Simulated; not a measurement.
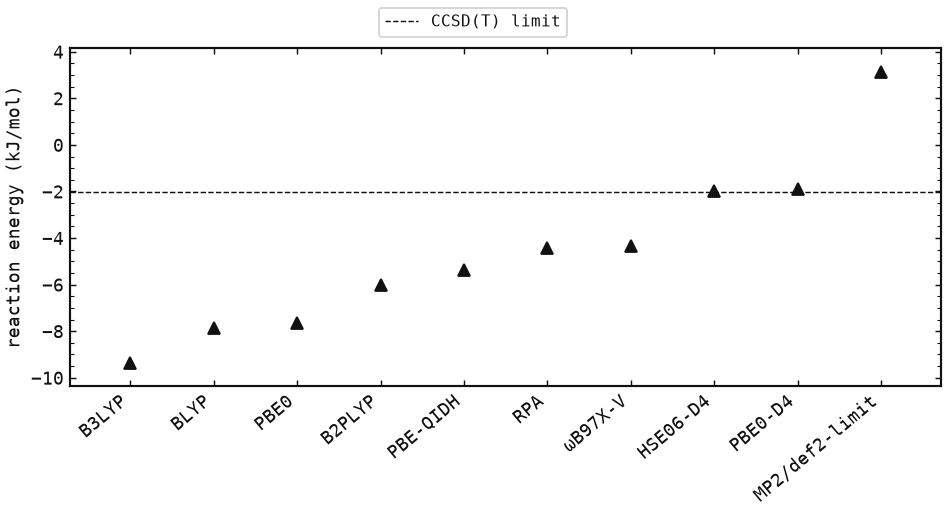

Electronic reaction energy of SiHTeCl₃ (Cl[Si](Cl)(Cl)[TeH]) + SiH₄ ([SiH4]) → SiH₄Te ([SiH3][TeH]) + SiHCl₃ (Cl[SiH](Cl)Cl) (SMILES in brackets) at several levels (functionals in def2-TZVPP unless a basis is named), isolated molecules at PBE0-D4 triple-zeta geometries, minima by their frequencies, no zero-point or thermal terms. The line is frozen-core CCSD(T) at the basis limit (MP2 extrapolated from triple and quadruple zeta, plus CCSD(T) less MP2 in a smaller set). B2PLYP, PBE-QIDH and RPA hold a correlation term that converges slowly with the basis, so part of the distance to the limit is basis error. No dispersion term is added to B3LYP, BLYP, PBE0, B2PLYP and PBE-QIDH. Core potentials past Kr.

**What do zero-point energy and temperature add?**

Zero-point change 4.1 kJ/mol; at 298.15 K and 1 bar the CCSD(T) limit plus thermal terms gives an enthalpy of reaction of −0.7 and a free energy of −5.5 kJ/mol (harmonic PBE0-D4 modes, ideal gas).

**Give the values.**

```csv
level,kJ/mol,less CCSD(T) limit
B3LYP,−9.4,−7.3
BLYP,−7.8,−5.8
PBE0,−7.7,−5.6
B2PLYP,−6.0,−4.0
PBE-QIDH,−5.4,−3.3
RPA,−4.4,−2.4
ωB97X-V,−4.3,−2.3
HSE06-D4,−2.0,0.1
PBE0-D4,−1.9,0.1
MP2/def2-limit,3.2,5.2
CCSD(T) limit,−2.0,0.0
```

Caveats: outer-core shells are correlated without core-valence functions, which makes the correlated values less sure; spin-orbit coupling is left out, and with Te it can shift these values.
